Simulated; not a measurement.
# Na3N2: single-point calculation

Na3N2 (P321, 5 atoms in the cell), computed with DFT PBE, scalar-relativistic, plane waves, PAW, no spin polarisation.

The structure was made by swapping elements on the sites of another compound; it need not be a known phase. It belongs to a series of runs on one base structure; here: anti-La2O3 type (P321, No. 150). Figures and captions count atoms from 1; the log counts them from 0 in places.

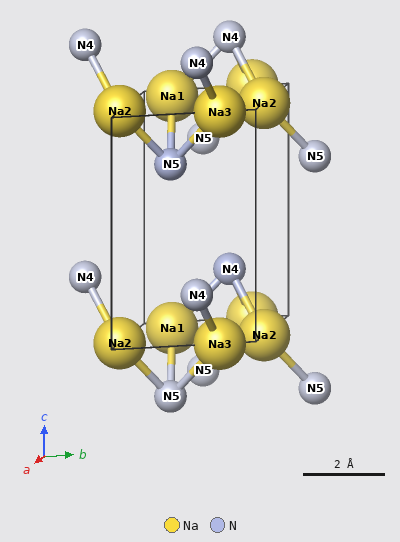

The structure as given in the input (ball-and-stick view of the cell of the calculation, seen slightly off an axis; neighbours outside the cell are drawn fainter; atoms are numbered from 1 in the order of the input).

## Results in brief

| quantity | value |
| --- | --- |
| outcome | converged |
| space group (tolerance 0.01 Å) | P321 (150) |
| electrons treated | 37 |
| free energy | −5208.2007 eV |
| Fermi energy | 3.376 eV |
| gap on the k-point mesh | none (metallic) |
| pressure | 47.81 GPa |
| largest force (length of the vector) | 10.388 eV/Å |
| hardware | 1 thread of Arm Neoverse V2, 112 GiB of memory available, shared host |
| wall time | 3.9 s |
| peak memory | 0.32 GiB |

## Remarks

The cell holds an odd number of electrons but the run has no spin polarisation, so it comes out as a metal.

## Input
```yaml
crystal:
  lattice:
    - [3.7609411776, 0.0, 0.0]
    - [-1.8804705888, 3.2570706019, 0.0]
    - [0.0, 0.0, 5.856732721]
  atoms:
    - { symbol: Na, position: [0.25, 0.25, 0.0] }
    - { symbol: Na, position: [0.75, 0.0, 0.0] }
    - { symbol: Na, position: [0.0, 0.75, 0.0] }
    - { symbol: "N", position: [0.3333333333, 0.6666666667, 0.25] }
    - { symbol: "N", position: [0.6666666667, 0.3333333333, 0.75] }
basis:
  ecutwfc: 420
kpoints:
  mp_grid: { grid: [6, 6, 4] }
hamiltonian:
  xc: pbe
scf:
  occupations: { method: gaussian, width: 0.1 }
  lower_state_search: "off"
output:
  forces: true
  stress: true
  eigenvalues: true
```

Command:
```bash
dft run input.yaml --threads 1 --pin off --max-ram 2560MiB --backend cpu --events-out ev --progress --plain --runs-dir out
```

## Log
```
Engine: dft, aarch64-unknown-linux-gnu
Pseudopotentials: kind: paw
Pseudopotential: Na, paw, valence charge 9, recommended cutoff 420 eV (normal), Na.paw
Pseudopotential: N, paw, valence charge 5, recommended cutoff 420 eV (normal), N.paw
Functional definition: PBE
  parameter kappa = 0.804
  parameter beta = 0.06672455060314922
  exchange = pbe_x(kappa = kappa, mu = beta*pi^2/3)
  correlation = pbe_c(beta = beta)
Crystal: 5 atoms, lattice volume = 71.743 Å³
Basis set: ecut = 420 eV, 1411 PW (Γ), exchange–correlation on 54×54×80 points (8 copies of the dense FFT grid, shifted against one another)
Bands: 24, of which v1, the nominal top of the filled ones, is band 19 counted from 1 (18 counted from 0)
Symmetry: 6 space group operations
Space group: P321 (ITA 150), of the structure as read, at distance tolerance 4.2e-5 Å
k-points: 24 of 144 (time reversal used)
Non-local potential: Na, projectors of the file, l = 0: 3, l = 1: 2, l = 2: 1
Non-local potential: N, projectors of the file, l = 0: 2, l = 1: 2, l = 2: 1
PAW form: soft (Blöchl's): semilocal exchange-correlation on the pseudo side does not see the compensation charge
PAW one-centre angular grid: Na, 110 points (default); XC on 64 Gauss nodes
PAW one-centre angular grid: N, 110 points (default); XC on 64 Gauss nodes
Initial density: superposition of atomic densities (neutral atoms: chi_scale 0, normalization atom), corrected by the library's trained network
Initial wavefunctions: pseudopotential atomic-orbital guess
Functional: x = pbe(κ = 0.804, μ = 0.2195149727645171), c = pbe(β = 0.06672455060314922)
SCF iter   1: F=—  HF=-5208.518562 eV  |F-HF|=—  |Δ(HF+E_count)|=         —  Δρ=4.57e-2  dr2=1.27e0  ethr=1.77e-3  ⟨swp⟩=6.3  Hψ=3006  notcnv=0
preconditioner: auto → LDOS  [metal: Δε(μ)=0.010 eV  Ē_g=9.381 eV  σ=0.100 eV  W_gap=0.05  n_scr=22 (ndim 8)  ℏωp=15.8 eV  f_vac=0.201  D(μ)=11.76/eV (n_scr^D=196)  β→1.0]
SCF iter   2: F=—  HF=-5208.364712 eV  |F-HF|=—  |Δ(HF+E_count)|=   1.54e-1  Δρ=6.07e-2  dr2=1.21e0  ethr=1.77e-3  ⟨swp⟩=2.8  Hψ=1078  notcnv=0
SCF iter   3: F=—  HF=-5208.218592 eV  |F-HF|=—  |Δ(HF+E_count)|=   1.46e-1  Δρ=1.41e-2  dr2=2.02e-1  ethr=1.77e-3  ⟨swp⟩=2.0  Hψ=680  notcnv=0
SCF iter   4: F=—  HF=-5208.208039 eV  |F-HF|=—  |Δ(HF+E_count)|=   1.06e-2  Δρ=8.70e-3  dr2=7.35e-2  ethr=5.45e-4  ⟨swp⟩=2.0  Hψ=730  notcnv=0
SCF iter   5: F=—  HF=-5208.200964 eV  |F-HF|=—  |Δ(HF+E_count)|=   7.08e-3  Δρ=2.23e-3  dr2=3.15e-3  ethr=1.99e-4  ⟨swp⟩=2.0  Hψ=816  notcnv=0
SCF iter   6: F=—  HF=-5208.201466 eV  |F-HF|=—  |Δ(HF+E_count)|=   5.02e-4  Δρ=5.12e-4  dr2=1.81e-4  ethr=8.52e-6  ⟨swp⟩=2.0  Hψ=726  notcnv=0
SCF iter   7: F=—  HF=-5208.201561 eV  |F-HF|=—  |Δ(HF+E_count)|=   9.51e-5  Δρ=1.50e-4  dr2=1.86e-5  ethr=4.90e-7  ⟨swp⟩=2.0  Hψ=731  notcnv=0
SCF iter   8: F=—  HF=-5208.200659 eV  |F-HF|=—  |Δ(HF+E_count)|=   9.02e-4  Δρ=3.01e-5  dr2=8.15e-7  ethr=5.03e-8  ⟨swp⟩=2.0  Hψ=1034  notcnv=0
SCF iter   9: F=-5208.200659 eV  HF=-5208.200659 eV  |F-HF|=7.43e-8  |Δ(HF+E_count)|=   1.40e-7  Δρ=1.39e-5  dr2=8.85e-8  ethr=2.70e-10  ⟨swp⟩=4.8  Hψ=2971  notcnv=0
SCF 1 converged in 9 iterations: F = -5208.200659 eV  dr2 = 8.85e-8
  greatest PAW one-centre occupation: 1.011 electrons in one spin orbital (limit 2), on the Na atom at site 1 (counted from 0), in its partial waves of l = 1
```

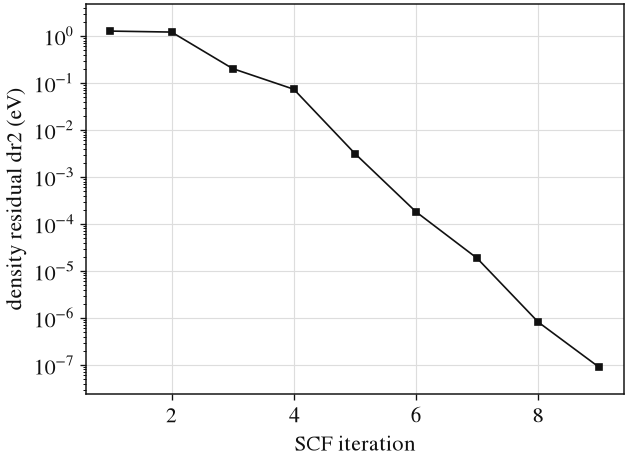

Convergence of the self-consistent field: density residual dr2 against the SCF iteration. The residual falls at every step.

```
SCF converged after 9 iterations
Free energy (F): -5208.200659 eV
Harris-Foulkes:  -5208.200659 eV  (|F-HF|=7.43e-8)
Internal energy: -5208.137457 eV  (E = F + TS)
E sigma→0 (E₀):  -5208.169058 eV
Entropy (-TS):   -0.063202 eV (-12.640 meV/atom)
Fermi energy:    3.376379 eV
--- Per-component energies (eV) ---
  E_band       = -731.020843
  E_kinetic    = 625.774617
  E_local      = -6193.239876  (includes V_loc(G=0)·N_el)
  E_nonlocal   = 448.671098
  E_hartree    = 2420.219836
  E_xc         = -236.874226
  E_vxc        = -302.736771  (∫ρ·V_xc dr)
  E_paw        = -1041.157546  (= ΣΔE_a)
  E_vpaw       = -149.924788  (= ΣTr[D̂ρ^β])
  E_aug_tail   = 0.000191  (compensation charges beyond the density's cutoff)
  E_ewald      = -1231.531550
  E_smearing   = -0.063202  (= −TS)
  E_closure    = -0.000000  (closes the sum)
  Σ components = -5208.200659   (vs F -5208.200659, Δ=0.00e0)
--- Forces (eV/Å), atoms counted from 1 ---
  atom   1  Na     5.19408366     8.99641680     0.00000000
  atom   2  Na   -10.38816732    -0.00000000    -0.00000000
  atom   3  Na     5.19408366    -8.99641680     0.00000000
  atom   4  N      0.00000000    -0.00000000     1.19500014
  atom   5  N     -0.00000000     0.00000000    -1.19500014
  max |Σ_I F_I| component: 1.79e-15 eV/Å
--- Stress (GPa, compression-positive) ---
       69.616313       0.000000       0.000000
       -0.000000      69.616313       0.000000
        0.000000       0.000000       4.202391
  P = ⅓ Tr σ = 47.8117 GPa (478.117 kbar)
--- Band table (eV; the first three rows and the last of 24) ---
  k-point 0: bands = ["-52.8533", "-50.5036", "-50.5036", "-26.1621", "-24.4360", "-24.4360", "-23.6837", "-22.2597", "-22.2597", "-21.7428", "-21.0419", "-21.0419", "-8.7473", "-8.0693", "1.8222", "3.4837", "3.4837", "3.6191", "3.6191", "3.6835", "7.0930", "9.0878", "12.7454", "14.3987"]
  k-point 1: bands = ["-52.8533", "-50.5036", "-50.5036", "-26.1621", "-24.4360", "-24.4360", "-23.6838", "-22.2598", "-22.2598", "-21.7429", "-21.0419", "-21.0419", "-8.6964", "-8.1292", "2.0177", "3.3318", "3.4829", "3.5222", "3.5801", "3.6200", "7.4693", "9.0488", "12.7771", "14.0116"]
  k-point 2: bands = ["-52.8533", "-50.5036", "-50.5036", "-26.1621", "-24.4360", "-24.4360", "-23.6839", "-22.2598", "-22.2598", "-21.7428", "-21.0419", "-21.0419", "-8.6320", "-8.2025", "2.3858", "2.8317", "3.5214", "3.5214", "3.5818", "3.5818", "7.8969", "8.9370", "13.0118", "13.2735"]
  k-point 23: bands = ["-52.7527", "-50.5710", "-50.5710", "-25.9439", "-24.3634", "-24.3634", "-23.5178", "-22.3500", "-22.3500", "-21.4097", "-21.4097", "-21.4058", "-8.1162", "-8.1162", "2.0780", "2.0780", "2.1846", "2.7203", "3.4580", "3.4580", "10.6554", "10.6554", "11.7994", "12.0395"]
```

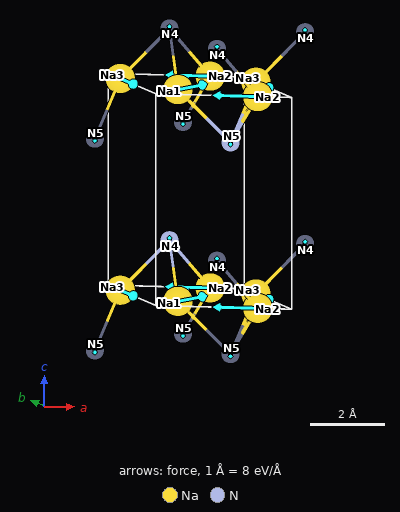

Forces on the atoms as teal arrows (ball-and-stick view of the cell of the calculation, seen slightly off an axis; neighbours outside the cell are drawn fainter; atoms are numbered from 1 in the order of the input). The largest act on all 3 Na atoms (10.39 eV/Å). The geometry is not a stationary point of this energy.

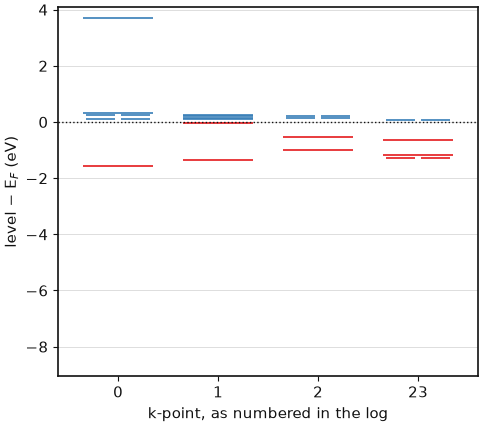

Kohn–Sham levels near the Fermi level (dotted) at the few k-points that the log prints; levels within 0.02 eV of each other stand side by side. The system is metallic on the full mesh.
